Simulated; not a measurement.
## Geometry relaxation, with input and output: SiNH8OF (part 2 of 2)

The same run, continued: SiNH8OF; RKS PBE0-D4/def2-SVP. The input holds or restrains some coordinates.

Geometry of the input (Å):
```
Si -1.1164  0.4679  -0.7708
N  0.2522  -0.7249  -0.6904
H  -1.5938  0.2915  -2.1693
H  -2.1756  -0.0731  0.0550
H  -0.4660  1.7669  -0.7794
H  0.4129  0.3073  1.6827
F  -0.5589  0.9500  1.4675
H  0.9517  -0.6068  0.4644
O  1.3840  -0.3571  1.5158
H  0.8944  -0.6159  -1.4635
H  -0.0858  -1.6771  -0.7102
H  2.1014  0.2714  1.3982
```

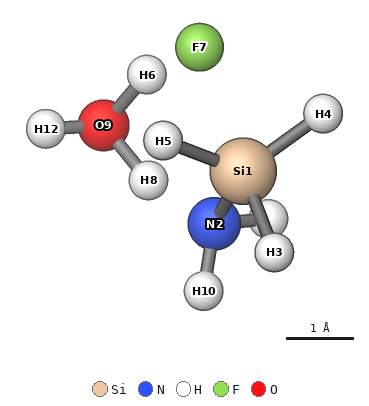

Figure 1. The geometry at step 8 of the log (ball-and-stick view, seen at a tilt; atoms are numbered from 1 in the order of the input).

**Trajectory as extended XYZ, continued**
```
12
Properties=species:S:1:pos:R:3:forces:R:3 step=3 energy=-14245.14695
Si   -1.1080    0.4625   -0.7781   -0.2631   0.3589   0.1891
N     0.2654   -0.7228   -0.6731    0.3387  -0.2466  -0.0236
H    -1.5472    0.2422   -2.2159    0.0337   0.0032   0.0769
H    -2.2737    0.0174    0.0293    0.0722   0.0475  -0.0753
H    -0.5851    1.8568   -0.7780   -0.0646  -0.1052  -0.0056
H     0.4488    0.2923    1.6934   -0.8878   0.5086  -0.2213
F    -0.5467    0.8944    1.4694    0.8415  -0.6226  -0.0321
H     1.0012   -0.5896    0.4573    0.1939   0.0914   0.5238
O     1.4158   -0.3774    1.5239   -0.1264   0.0025  -0.4519
H     0.8736   -0.6475   -1.4926   -0.0996  -0.0263   0.0346
H    -0.0832   -1.6844   -0.6722    0.0019   0.0457  -0.0143
H     2.1393    0.2562    1.4367   -0.0404  -0.0571  -0.0003
12
Properties=species:S:1:pos:R:3:forces:R:3 step=4 energy=-14245.15087
Si   -1.1064    0.4685   -0.7802   -0.3106   0.3079   0.2100
N     0.2657   -0.7171   -0.6623    0.3159  -0.2648  -0.0435
H    -1.5262    0.2346   -2.2200    0.0359   0.0099   0.0372
H    -2.2921    0.0392    0.0026    0.0605   0.0229  -0.0240
H    -0.6145    1.8707   -0.7856    0.0019  -0.0638   0.0257
H     0.4589    0.2778    1.6976   -0.8859   0.4938  -0.2135
F    -0.5475    0.8620    1.4750    0.8240  -0.5797  -0.0723
H     1.0115   -0.5890    0.4620    0.2200   0.1088   0.4937
O     1.4353   -0.3775    1.5252   -0.1791  -0.0264  -0.4480
H     0.8573   -0.6576   -1.4948   -0.0556  -0.0154   0.0333
H    -0.0922   -1.6753   -0.6524   -0.0094   0.0382   0.0057
H     2.1502    0.2639    1.4329   -0.0178  -0.0314  -0.0043
12
Properties=species:S:1:pos:R:3:forces:R:3 step=5 energy=-14245.15429
Si   -1.1041    0.4668   -0.7847   -0.0620   0.5007   0.2197
N     0.2680   -0.7181   -0.6589    0.0600  -0.3281   0.0595
H    -1.4739    0.2823   -2.2405   -0.0161  -0.0283  -0.0072
H    -2.3122    0.0440   -0.0403    0.0143  -0.0337  -0.0093
H    -0.5920    1.8579   -0.7275   -0.0388   0.0145  -0.0020
H     0.4586    0.2526    1.6959   -0.8953   0.4808  -0.1977
F    -0.5811    0.7826    1.4912    0.8319  -0.5560  -0.0641
H     1.0397   -0.5646    0.4446    0.2372   0.1203   0.4924
O     1.4683   -0.3440    1.5040   -0.2433  -0.1155  -0.4619
H     0.8199   -0.7392   -1.5166   -0.0080   0.0251  -0.0530
H    -0.1410   -1.6504   -0.5757    0.0954  -0.1156   0.0298
H     2.1500    0.3301    1.4085    0.0246   0.0357  -0.0060
12
Properties=species:S:1:pos:R:3:forces:R:3 step=6 energy=-14245.16231
Si   -1.0882    0.4819   -0.7865   -0.0872   0.3634   0.1943
N     0.2613   -0.7274   -0.6501    0.0622  -0.5584  -0.1415
H    -1.4205    0.3142   -2.2564   -0.0062   0.0412   0.0381
H    -2.3168    0.0617   -0.0785   -0.0371  -0.0207  -0.0181
H    -0.5710    1.8672   -0.6810   -0.0203   0.0322  -0.0072
H     0.4564    0.2260    1.6937   -0.9127   0.4225  -0.1597
F    -0.6218    0.6833    1.5146    0.8842  -0.4592  -0.1166
H     1.0618   -0.5467    0.4285    0.2392   0.1222   0.4819
O     1.4971   -0.3070    1.4810   -0.1338  -0.0213  -0.4908
H     0.7774   -0.8112   -1.5327   -0.1167   0.0421   0.1751
H    -0.1795   -1.6444   -0.5063    0.2195   0.1033   0.0226
H     2.1441    0.4027    1.3737   -0.0912  -0.0673   0.0220
12
Properties=species:S:1:pos:R:3:forces:R:3 step=7 energy=-14245.16321
Si   -1.0637    0.4948   -0.7766   -0.2030   0.2910  -0.0321
N     0.2428   -0.7592   -0.6251    0.0415  -1.1250  -0.6492
H    -1.3259    0.4145   -2.2834    0.0650   0.0244   0.2688
H    -2.3522    0.0837   -0.1718    0.0151   0.0159   0.0095
H    -0.5375    1.8698   -0.5898    0.0025  -0.0014   0.0498
H     0.4600    0.1926    1.6852   -0.9158   0.3270  -0.1098
F    -0.6697    0.5215    1.5466    0.8919  -0.3175  -0.2260
H     1.0938   -0.5221    0.4028    0.2397   0.1454   0.4920
O     1.5412   -0.2345    1.4380    0.2000   0.3466  -0.5827
H     0.7040   -0.9338   -1.5423   -0.3581   0.1634   0.7413
H    -0.2264   -1.6571   -0.3839    0.4602   0.6102  -0.0801
H     2.1338    0.5300    1.3001   -0.4390  -0.4801   0.1183
12
Properties=species:S:1:pos:R:3:forces:R:3 step=8 energy=-14245.18766
Si   -1.0595    0.4968   -0.7824   -0.2238   0.2487   0.1917
N     0.2373   -0.7670   -0.6285    0.1097  -0.7123  -0.3841
H    -1.3176    0.4199   -2.2792    0.0353   0.0301   0.1218
H    -2.3464    0.0962   -0.1640    0.0185   0.0189  -0.0469
H    -0.5265    1.8679   -0.5789    0.0107  -0.0188   0.0173
H     0.4575    0.1845    1.6816   -0.9349   0.3053  -0.1230
F    -0.6734    0.5092    1.5422    0.9063  -0.3091  -0.1837
H     1.0927   -0.5184    0.3930    0.2378   0.1525   0.4844
O     1.5418   -0.2303    1.4274   -0.0257   0.0931  -0.5050
H     0.6945   -0.9430   -1.5356   -0.1753   0.0865   0.3816
H    -0.2108   -1.6596   -0.3709    0.2268   0.3154  -0.0075
H     2.1103    0.5440    1.2953   -0.1854  -0.2104   0.0535
12
Properties=species:S:1:pos:R:3:forces:R:3 step=9 energy=-14245.21421
Si   -1.0386    0.5111   -0.7793   -0.1151   0.0961   0.2475
N     0.2158   -0.7961   -0.6378    0.0462  -0.2094   0.2145
H    -1.2150    0.5107   -2.2804   -0.0073   0.0435  -0.0051
H    -2.3573    0.1104   -0.2383   -0.0364   0.0503  -0.0185
H    -0.4903    1.8588   -0.4803   -0.0032  -0.0108   0.0221
H     0.4509    0.1200    1.6468   -0.8870   0.3416  -0.0428
F    -0.6977    0.3942    1.5495    0.8931  -0.3480  -0.2493
H     1.1194   -0.4787    0.3212    0.3178   0.2397   0.4202
O     1.5622   -0.1849    1.3567   -0.2260  -0.1734  -0.3923
H     0.5878   -1.0692   -1.5464   -0.0079  -0.1309   0.0427
H    -0.1783   -1.6225   -0.1771    0.0115   0.0845  -0.2055
H     2.0412    0.6463    1.2653    0.0142   0.0167  -0.0335
12
Properties=species:S:1:pos:R:3:forces:R:3 step=10 energy=-14245.24406
Si   -1.0103    0.5011   -0.7597   -0.1940   0.0707   0.3793
N     0.1874   -0.8571   -0.6076    0.0202  -0.1920  -0.1380
H    -1.0827    0.6230   -2.2570    0.0105  -0.0301  -0.1085
H    -2.4020    0.1960   -0.3324    0.1091  -0.0332  -0.0052
H    -0.4312    1.7944   -0.3281    0.0493   0.0795   0.0154
H     0.4547    0.1180    1.6174   -0.9003   0.1389   0.0369
F    -0.7254    0.2065    1.5610    0.8430  -0.1195  -0.2557
H     1.1155   -0.4421    0.2886    0.3655   0.1065   0.4323
O     1.5809   -0.0739    1.2899   -0.1994  -0.1006  -0.4490
H     0.5283   -1.1990   -1.5057    0.0174   0.0350  -0.0104
H    -0.1997   -1.6564   -0.1044   -0.0846   0.0800   0.0821
H     1.9848    0.7895    1.1379   -0.0367  -0.0351   0.0207
12
Properties=species:S:1:pos:R:3:forces:R:3 step=11 energy=-14245.23469 accepted=F
Si   -0.9787    0.5233   -0.7389   -0.1834  -0.2231  -0.0562
N     0.1737   -0.8737   -0.5892    0.0337  -0.7472  -0.5303
H    -1.0002    0.6715   -2.2558    0.0109   0.0180   0.2360
H    -2.3912    0.2343   -0.3654    0.1316   0.0548   0.0104
H    -0.3714    1.7948   -0.2672   -0.0178  -0.0017   0.0735
H     0.4442    0.0812    1.5904   -0.7752  -0.0494   0.0274
F    -0.7378    0.0114    1.5487    0.7258   0.2415  -0.1514
H     1.1394   -0.4232    0.2482    0.2327   0.1506   0.4457
O     1.5770   -0.0021    1.2411    0.0981   0.3871  -0.4448
H     0.4579   -1.2973   -1.4862   -0.1274   0.2903   0.4207
H    -0.2273   -1.6183    0.0001    0.0959   0.4147  -0.1533
H     1.9146    0.8981    1.0744   -0.2249  -0.5355   0.1221
12
Properties=species:S:1:pos:R:3:forces:R:3 step=12 energy=-14245.25591
Si   -0.9969    0.5075   -0.7604    0.0229   0.1370   0.2110
N     0.1935   -0.8570   -0.6089   -0.1290  -0.1701  -0.0863
H    -1.0506    0.6416   -2.2637   -0.0040   0.0082   0.0109
H    -2.3850    0.1993   -0.3419    0.0084  -0.0336  -0.0023
H    -0.4144    1.7952   -0.2967   -0.0159  -0.0017  -0.0204
H     0.4540    0.0951    1.6071   -0.8276   0.0155  -0.0317
F    -0.7291    0.1169    1.5480    0.7765   0.0034  -0.1856
H     1.1416   -0.4394    0.2649    0.2688   0.2025   0.4524
O     1.5839   -0.0481    1.2679   -0.1492  -0.1129  -0.3576
H     0.4922   -1.2549   -1.4988   -0.0121  -0.0070   0.0211
H    -0.2347   -1.5907   -0.0408    0.0606  -0.0172  -0.0037
H     1.9455    0.8345    1.1232    0.0007  -0.0241  -0.0078
12
Properties=species:S:1:pos:R:3:forces:R:3 step=13 energy=-14245.25746
Si   -0.9884    0.5143   -0.7560   -0.0560   0.0017   0.2158
N     0.1836   -0.8662   -0.6049   -0.0288  -0.1099  -0.1089
H    -1.0276    0.6628   -2.2574    0.0042   0.0040  -0.0025
H    -2.3768    0.1885   -0.3530   -0.0106   0.0127  -0.0043
H    -0.4165    1.8017   -0.2804    0.0088  -0.0122   0.0045
H     0.4515    0.0967    1.6014   -0.8276   0.0045  -0.0172
F    -0.7322    0.1025    1.5501    0.7873   0.0387  -0.1857
H     1.1378   -0.4389    0.2575    0.2633   0.1900   0.4528
O     1.5807   -0.0381    1.2565   -0.1338  -0.1321  -0.3535
H     0.4805   -1.2702   -1.4921   -0.0121  -0.0072   0.0002
H    -0.2319   -1.5966   -0.0244    0.0022   0.0130  -0.0035
H     1.9395    0.8436    1.1028    0.0031  -0.0031   0.0023
```

**Summary**

- outcome: converged under the restraints of the input
- total energy: −14245.2575 eV
- mean-field energy: −14245.0968 eV
- dispersion energy: −0.1606 eV
- SCF solution under orbital rotations: stable
- largest force (length of the vector) at the end, held atoms and coordinates included: 0.828 eV/Å
- dipole moment: 3.29 D
- hardware: 4 threads of Arm Neoverse V2, 23 GiB of memory available, shared host
- wall time: 18 s (CPU time 60 s)
- peak memory: 0.2 GiB
